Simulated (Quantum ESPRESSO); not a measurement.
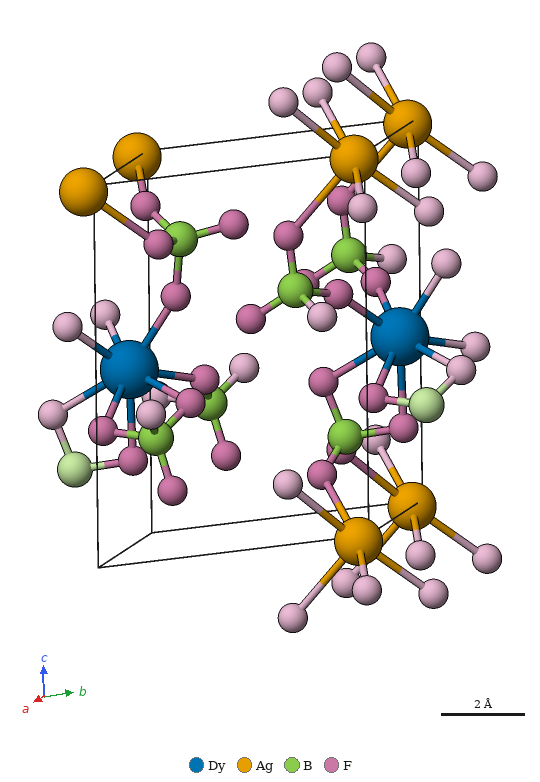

Figure 1. The input geometry (ball-and-stick view of the cell of the calculation, seen slightly off an axis; neighbours outside the cell are drawn fainter). An atom can appear more than once, as a periodic image.

DyAgB4F16: relaxation of cell and atoms

The run: relaxation of cell and atoms of DyAgB4F16 (P1, 22 atoms in the cell). Method and program: Kohn-Sham DFT of a periodic cell, PBE, SSSP 1.3 efficiency PBE, spin-polarised (Quantum ESPRESSO 7.5).

The structure was built on a prototype by a generator; it need not be a known phase. The run did not end well.

### The input
```
&CONTROL
  calculation = 'vc-relax'
  prefix = 'pwscf'
  outdir = './tmp'
  pseudo_dir = './pseudo'
  tprnfor = .true.
  tstress = .true.
  disk_io = 'low'
  nstep = 40
  forc_conv_thr = 0.0004
  etot_conv_thr = 1d-05
/
&SYSTEM
  ibrav = 0
  nat = 22
  ntyp = 4
  ecutwfc = 60
  ecutrho = 440
  nbnd = 105
  occupations = 'smearing'
  smearing = 'fd'
  degauss = 0.00367493
  nspin = 2
  starting_magnetization(1) = 0.25
  starting_magnetization(2) = 0
  starting_magnetization(3) = 0
  starting_magnetization(4) = 0
/
&ELECTRONS
  conv_thr = 4.4d-09
  electron_maxstep = 120
  mixing_beta = 0.3
/
&IONS
  ion_dynamics = 'bfgs'
/
&CELL
  cell_dynamics = 'bfgs'
  press = 0
  press_conv_thr = 0.3
/
ATOMIC_SPECIES
Dy   162.5000 Dy.paw.z_20.atompaw.wentzcovitch.v1.2.upf
Ag   107.8682 Ag_ONCV_PBE-1.0.oncvpsp.upf
B     10.8100 b_pbe_v1.4.uspp.F.UPF
F     18.9984 f_pbe_v1.4.uspp.F.UPF
CELL_PARAMETERS angstrom
   5.4053900000   -0.1247800000   -0.0296000000
   0.1513200000    6.8721400000    0.1622500000
   0.5295900000    1.2588900000    9.4209700000
ATOMIC_POSITIONS crystal
Dy     0.5192600000    0.0275200000    0.4723800000
Ag     0.0030800000    0.9624700000    0.9868400000
B      0.9811900000    0.2151300000    0.3195900000
B      0.5517800000    0.2268800000    0.7993000000
B      0.4733700000    0.8134700000    0.2248100000
B      0.9948600000    0.7388200000    0.6627200000
F      0.1967400000    0.2406300000    0.3980900000
F      0.9178100000    0.0073000000    0.3501200000
F      0.0158600000    0.2805800000    0.1789600000
F      0.7716200000    0.3023900000    0.3844900000
F      0.4761400000    0.4101300000    0.8152200000
F      0.8073300000    0.1978500000    0.8115500000
F      0.4209300000    0.0742300000    0.8875400000
F      0.5016300000    0.1984200000    0.6473300000
F      0.2548100000    0.7542000000    0.1764500000
F      0.4671800000    0.0264000000    0.2292800000
F      0.4926700000    0.7381600000    0.3764800000
F      0.6804700000    0.7664400000    0.1483500000
F      0.0044300000    0.5747800000    0.6020000000
F      0.1981100000    0.8767200000    0.5992800000
F      0.0041900000    0.7167900000    0.8076400000
F      0.7665500000    0.8507100000    0.6215800000
K_POINTS automatic
4 3 2 0 0 0
```

Run on 8 threads of Intel Xeon @ 2.50GHz (Skylake/Cascade Lake), 32 GiB of memory available, shared host.

Command:
```bash
OMP_NUM_THREADS=1 mpirun -n 8 pw.x -in pw.in > pw.out
```

### The program's output
```
This program is part of the open-source Quantum ESPRESSO suite
     for quantum simulation of materials; please cite
         "P. Giannozzi et al., J. Phys.:Condens. Matter 21 395502 (2009);
         "P. Giannozzi et al., J. Phys.:Condens. Matter 29 465901 (2017);
         "P. Giannozzi et al., J. Chem. Phys. 152 154105 (2020);
          URL
     in publications or presentations arising from this work. More details at

     file Dy.paw.z_20.atompaw.wentzcovitch.v1.2.upf: wavefunction(s)  6S 0P 5D 0D 4F 0F renormalized

     Subspace diagonalization in iterative solution of the eigenvalue problem:
     a serial algorithm will be used

     --------------------
     sticks:   dense  smooth     PW     G-vecs:    dense   smooth      PW
     Min         581     316     88                45899    18483    2680
     Max         582     317     89                45902    18485    2681
     Sum        4655    2535    709               367209   147875   21447

     Using Slab Decomposition

     bravais-lattice index     =            0
     lattice parameter (alat)  =      10.2176  a.u.
     unit-cell volume          =    2355.9930 (a.u.)^3
     number of atoms/cell      =           22
     number of atomic types    =            4
     number of electrons       =       163.00
     number of Kohn-Sham states=          105
     kinetic-energy cutoff     =      60.0000  Ry
     charge density cutoff     =     440.0000  Ry
     scf convergence threshold =      4.4E-09
     mixing beta               =       0.3000
     number of iterations used =            8  plain     mixing
     energy convergence thresh.=      1.0E-05
     force convergence thresh. =      4.0E-04
     press convergence thresh. =      3.0E-01
     Exchange-correlation=  SLA  PW   PBX  PBC
                           (   1   4   3   4   0   0   0)
     nstep                     =           40

     celldm(1)=  10.217581  celldm(2)=   0.000000  celldm(3)=   0.000000
     celldm(4)=   0.000000  celldm(5)=   0.000000  celldm(6)=   0.000000

     crystal axes: (cart. coord. in units of alat)
               a(1) = (   0.999719  -0.023078  -0.005474 )
               a(2) = (   0.027986   1.270992   0.030008 )
               a(3) = (   0.097947   0.232830   1.742394 )

     reciprocal axes: (cart. coord. in units 2 pi/alat)
               b(1) = (  0.999510 -0.020747 -0.053414 )
               b(2) = (  0.017629  0.788911 -0.106410 )
               b(3) = (  0.002837 -0.013652  0.575588 )

     PseudoPot. # 1 for Dy read from file:
     Dy.paw.z_20.atompaw.wentzcovitch.v1.2.upf
     Pseudo is Projector augmented-wave + core cor, Zval = 20.0
     Generated using ATOMPAW code
     Shape of augmentation charge: BESSEL
     Using radial grid of 1112 points,  8 beta functions with:
                l(1) =   0
                l(2) =   0
                l(3) =   1
                l(4) =   1
                l(5) =   2
                l(6) =   2
                l(7) =   3
                l(8) =   3
     Q(r) pseudized with 0 coefficients

     PseudoPot. # 2 for Ag read from file:
     Ag_ONCV_PBE-1.0.oncvpsp.upf
     Pseudo is Norm-conserving, Zval = 19.0
     Generated using ONCVPSP code by D. R. Hamann
     Using radial grid of 1398 points,  6 beta functions with:
                l(1) =   0
                l(2) =   0
                l(3) =   1
                l(4) =   1
                l(5) =   2
                l(6) =   2

     PseudoPot. # 3 for B  read from file:
     b_pbe_v1.4.uspp.F.UPF
     Pseudo is Ultrasoft + core correction, Zval =  3.0
     Generated by new atomic code, or converted to UPF format
     Using radial grid of  781 points,  4 beta functions with:
                l(1) =   0
                l(2) =   0
                l(3) =   1
                l(4) =   1
     Q(r) pseudized with  8 coefficients,  rinner =    1.100   1.100   1.100

     PseudoPot. # 4 for F  read from file:
     f_pbe_v1.4.uspp.F.UPF
     Pseudo is Ultrasoft, Zval =  7.0
     Generated by new atomic code, or converted to UPF format
     Using radial grid of  799 points,  4 beta functions with:
                l(1) =   0
                l(2) =   0
                l(3) =   1
                l(4) =   1
     Q(r) pseudized with  8 coefficients,  rinner =    0.950   0.950   0.950

     atomic species   valence    mass     pseudopotential
     Dy               20.00   162.50000     Dy( 1.00)
     Ag               19.00   107.86820     Ag( 1.00)
     B                 3.00    10.81000     B ( 1.00)
     F                 7.00    18.99840     F ( 1.00)

     Starting magnetic structure
     atomic species   magnetization
     Dy              0.250
     Ag              0.000
     B               0.000
     F               0.000

     No symmetry found

   Cartesian axes

     site n.     atom                  positions (alat units)
         1        Dy     tau(   1) = (   0.5661522   0.1329784   0.8210553  )
         2        Ag     tau(   2) = (   0.1266731   1.4529862   1.7483290  )
         3        B      tau(   3) = (   1.0182375   0.3251948   0.5579358  )
         4        B      tau(   4) = (   0.6362633   0.4617296   1.3964831  )
         5        B      tau(   5) = (   0.5180224   1.0753319   0.4135267  )
         6        B      tau(   6) = (   1.0801684   1.0703759   1.1714435  )
         7        F      tau(   7) = (   0.2424107   0.3939856   0.6997734  )
         8        F      tau(   8) = (   0.9520493   0.0696155   0.6052416  )
         9        F      tau(   9) = (   0.0412365   0.3979161   0.3201516  )
        10        F      tau(  10) = (   0.8175253   0.4560486   0.6747830  )
        11        F      tau(  11) = (   0.5673324   0.7000911   1.4301350  )
        12        F      tau(  12) = (   0.8921288   0.4217873   1.4155573  )
        13        F      tau(  13) = (   0.5098208   0.2912773   1.5463676  )
        14        F      tau(  14) = (   0.5704459   0.3913314   1.1311120  )
        15        F      tau(  15) = (   0.2931284   0.9937844   0.3286824  )
        16        F      tau(  16) = (   0.4902447   0.0761559   0.3977308  )
        17        F      tau(  17) = (   0.5500649   1.0144813   0.6754301  )
        18        F      tau(  18) = (   0.7162589   0.9929755   0.2777582  )
        19        F      tau(  19) = (   0.0794788   0.8706020   1.0661449  )
        20        F      tau(  20) = (   0.2812881   1.2492623   1.0694059  )
        21        F      tau(  21) = (   0.1033550   1.0989802   1.4287136  )
        22        F      tau(  22) = (   0.8510245   1.2082775   1.1043689  )

     number of k points=    14  Fermi-Dirac smearing, width (Ry)=  0.0037
                       cart. coord. in units 2pi/alat
        k(    1) = (   0.0000000   0.0000000   0.0000000), wk =   0.0416667
        k(    2) = (  -0.0014184   0.0068260  -0.2877939), wk =   0.0416667
        k(    3) = (   0.0058763   0.2629704  -0.0354701), wk =   0.0833333
        k(    4) = (   0.0044579   0.2697964  -0.3232640), wk =   0.0833333
        k(    5) = (   0.2498775  -0.0051869  -0.0133535), wk =   0.0833333
        k(    6) = (   0.2484591   0.0016391  -0.3011474), wk =   0.0833333
        k(    7) = (   0.2557538   0.2577836  -0.0488236), wk =   0.0833333
        k(    8) = (   0.2543354   0.2646095  -0.3366175), wk =   0.0833333
        k(    9) = (   0.2440012  -0.2681573   0.0221166), wk =   0.0833333
        k(   10) = (   0.2425828  -0.2613313  -0.2656773), wk =   0.0833333
        k(   11) = (  -0.4997550   0.0103737   0.0267070), wk =   0.0416667
        k(   12) = (  -0.5011734   0.0171997  -0.2610869), wk =   0.0416667
        k(   13) = (  -0.4938787   0.2733441  -0.0087631), wk =   0.0833333
        k(   14) = (  -0.4952971   0.2801701  -0.2965570), wk =   0.0833333

     Dense  grid:   367209 G-vectors     FFT dimensions: (  72,  90, 125)

     Smooth grid:   147875 G-vectors     FFT dimensions: (  54,  72,  90)

     Generating pointlists ...
     new r_m :   0.1665 (alat units)  1.7011 (a.u.) for type    1
     new r_m :   0.1845 (alat units)  1.8850 (a.u.) for type    2
     new r_m :   0.1027 (alat units)  1.0489 (a.u.) for type    3
     new r_m :   0.1027 (alat units)  1.0489 (a.u.) for type    4

     Initial potential from superposition of free atoms

     starting charge     162.9948, renormalised to     163.0000
     Starting wfcs are  122 randomized atomic wfcs
     Checking if some PAW data can be deallocated...

     Self-consistent Calculation

     iteration #  1     ecut=    60.00 Ry     beta= 0.30
     Davidson diagonalization with overlap
     ethr =  1.00E-02,  avg # of iterations =  5.8

     total energy              =   -1869.84569424 Ry
     estimated scf accuracy    <       1.99613681 Ry

     total magnetization       =     5.00 Bohr mag/cell
     absolute magnetization    =     5.09 Bohr mag/cell

     iteration #  2     ecut=    60.00 Ry     beta= 0.30
     Davidson diagonalization with overlap
     ethr =  1.22E-03,  avg # of iterations =  2.0

     total energy              =   -1869.52978962 Ry
     estimated scf accuracy    <       1.80757934 Ry

     total magnetization       =     3.83 Bohr mag/cell
     absolute magnetization    =     3.91 Bohr mag/cell

     iteration #  3     ecut=    60.00 Ry     beta= 0.30
     Davidson diagonalization with overlap
     ethr =  1.11E-03,  avg # of iterations =  2.1

     total energy              =   -1869.64373949 Ry
     estimated scf accuracy    <       6.11498286 Ry

     total magnetization       =     7.00 Bohr mag/cell
     absolute magnetization    =     7.05 Bohr mag/cell

     iteration #  4     ecut=    60.00 Ry     beta= 0.30
     Davidson diagonalization with overlap
     ethr =  1.11E-03,  avg # of iterations =  1.0

     total energy              =   -1870.13151705 Ry
     estimated scf accuracy    <       0.20876327 Ry

     total magnetization       =     5.00 Bohr mag/cell
     absolute magnetization    =     5.03 Bohr mag/cell

     iteration #  5     ecut=    60.00 Ry     beta= 0.30
     Davidson diagonalization with overlap
     c_bands:  2 eigenvalues not converged
     ethr =  1.28E-04,  avg # of iterations =  5.5

     total energy              =   -1870.13669090 Ry
     estimated scf accuracy    <       0.11404903 Ry

     total magnetization       =     5.00 Bohr mag/cell
     absolute magnetization    =     5.03 Bohr mag/cell

     iteration #  6     ecut=    60.00 Ry     beta= 0.30
     Davidson diagonalization with overlap
     ethr =  7.00E-05,  avg # of iterations =  3.0

     total energy              =   -1870.15382543 Ry
     estimated scf accuracy    <       0.07620553 Ry

     total magnetization       =     5.00 Bohr mag/cell
     absolute magnetization    =     5.02 Bohr mag/cell

     iteration #  7     ecut=    60.00 Ry     beta= 0.30
     Davidson diagonalization with overlap
     ethr =  4.68E-05,  avg # of iterations =  4.2

     total energy              =   -1870.16068990 Ry
     estimated scf accuracy    <       0.03593562 Ry

     total magnetization       =     5.00 Bohr mag/cell
     absolute magnetization    =     5.01 Bohr mag/cell

     iteration #  8     ecut=    60.00 Ry     beta= 0.30
     Davidson diagonalization with overlap
     ethr =  2.20E-05,  avg # of iterations =  3.5

     total energy              =   -1870.16042494 Ry
     estimated scf accuracy    <       0.02402018 Ry

     total magnetization       =     5.00 Bohr mag/cell
     absolute magnetization    =     5.01 Bohr mag/cell

     iteration #  9     ecut=    60.00 Ry     beta= 0.30
     Davidson diagonalization with overlap
     ethr =  1.47E-05,  avg # of iterations =  2.8

     total energy              =   -1870.16133591 Ry
     estimated scf accuracy    <       0.01534269 Ry

     total magnetization       =     5.00 Bohr mag/cell
     absolute magnetization    =     5.00 Bohr mag/cell

     iteration # 10     ecut=    60.00 Ry     beta= 0.30
     Davidson diagonalization with overlap
     ethr =  9.41E-06,  avg # of iterations =  2.4

     total energy              =   -1870.16114561 Ry
     estimated scf accuracy    <       0.01082586 Ry

     total magnetization       =     5.00 Bohr mag/cell
     absolute magnetization    =     5.00 Bohr mag/cell

[... 100 further cycles ...]
     iteration #111     ecut=    60.00 Ry     beta= 0.30
     Davidson diagonalization with overlap
     ethr =  3.40E-10,  avg # of iterations =  3.5

     total energy              =   -1870.16089515 Ry
     estimated scf accuracy    <       0.00000272 Ry

     total magnetization       =     4.98 Bohr mag/cell
     absolute magnetization    =     4.98 Bohr mag/cell

     iteration #112     ecut=    60.00 Ry     beta= 0.30
     Davidson diagonalization with overlap
     ethr =  3.40E-10,  avg # of iterations =  3.5

     total energy              =   -1870.16090885 Ry
     estimated scf accuracy    <       0.00000412 Ry

     total magnetization       =     4.98 Bohr mag/cell
     absolute magnetization    =     4.98 Bohr mag/cell

     iteration #113     ecut=    60.00 Ry     beta= 0.30
     Davidson diagonalization with overlap
     ethr =  3.40E-10,  avg # of iterations =  2.0

     total energy              =   -1870.16091103 Ry
     estimated scf accuracy    <       0.00000425 Ry

     total magnetization       =     4.98 Bohr mag/cell
     absolute magnetization    =     4.98 Bohr mag/cell

     iteration #114     ecut=    60.00 Ry     beta= 0.30
     Davidson diagonalization with overlap
     ethr =  3.40E-10,  avg # of iterations =  2.0

     total energy              =   -1870.16090795 Ry
     estimated scf accuracy    <       0.00000456 Ry

     total magnetization       =     4.98 Bohr mag/cell
     absolute magnetization    =     4.98 Bohr mag/cell

     iteration #115     ecut=    60.00 Ry     beta= 0.30
     Davidson diagonalization with overlap
     ethr =  3.40E-10,  avg # of iterations =  4.0

     total energy              =   -1870.16040742 Ry
     estimated scf accuracy    <       0.00000732 Ry

     total magnetization       =     4.98 Bohr mag/cell
     absolute magnetization    =     4.98 Bohr mag/cell

     iteration #116     ecut=    60.00 Ry     beta= 0.30
     Davidson diagonalization with overlap
     ethr =  3.40E-10,  avg # of iterations =  5.0

     total energy              =   -1870.16084436 Ry
     estimated scf accuracy    <       0.00000184 Ry

     total magnetization       =     4.98 Bohr mag/cell
     absolute magnetization    =     4.98 Bohr mag/cell

     iteration #117     ecut=    60.00 Ry     beta= 0.30
     Davidson diagonalization with overlap
     ethr =  3.40E-10,  avg # of iterations =  3.4

     total energy              =   -1870.16083059 Ry
     estimated scf accuracy    <       0.00000201 Ry

     total magnetization       =     4.98 Bohr mag/cell
     absolute magnetization    =     4.98 Bohr mag/cell

     iteration #118     ecut=    60.00 Ry     beta= 0.30
     Davidson diagonalization with overlap
     ethr =  3.40E-10,  avg # of iterations =  3.5

     total energy              =   -1870.16083903 Ry
     estimated scf accuracy    <       0.00000298 Ry

     total magnetization       =     4.98 Bohr mag/cell
     absolute magnetization    =     4.98 Bohr mag/cell

     iteration #119     ecut=    60.00 Ry     beta= 0.30
     Davidson diagonalization with overlap
     ethr =  3.40E-10,  avg # of iterations =  2.0

     total energy              =   -1870.16047243 Ry
     estimated scf accuracy    <       0.00000307 Ry

     total magnetization       =     4.98 Bohr mag/cell
     absolute magnetization    =     4.98 Bohr mag/cell

     iteration #120     ecut=    60.00 Ry     beta= 0.30
     Davidson diagonalization with overlap
     ethr =  3.40E-10,  avg # of iterations =  5.0

     total energy              =   -1870.16064186 Ry
     estimated scf accuracy    <       0.00000284 Ry

     total magnetization       =     4.98 Bohr mag/cell
     absolute magnetization    =     4.98 Bohr mag/cell

     End of self-consistent calculation

     convergence NOT achieved after 120 iterations: stopping

=------------------------------------------------------------------------------=
   JOB DONE.
=------------------------------------------------------------------------------=
```

### Outcome

| quantity | value |
| --- | --- |
| outcome | not converged |
| space group (tolerance 0.01 Å) | P1 (1) |
| electrons treated | 163 |
| free energy | −25444.8318 eV |
| Fermi energy | 0.574 eV |
| gap on the k-point mesh | 0.03 eV |
| net moment of the cell | 4.98 μB |
| integrated absolute moment | 4.98 μB |
| wall time | 75 min (CPU time 9.9 h) |
| peak memory | 5 GiB |

The run did not converge. Its last values are not results.
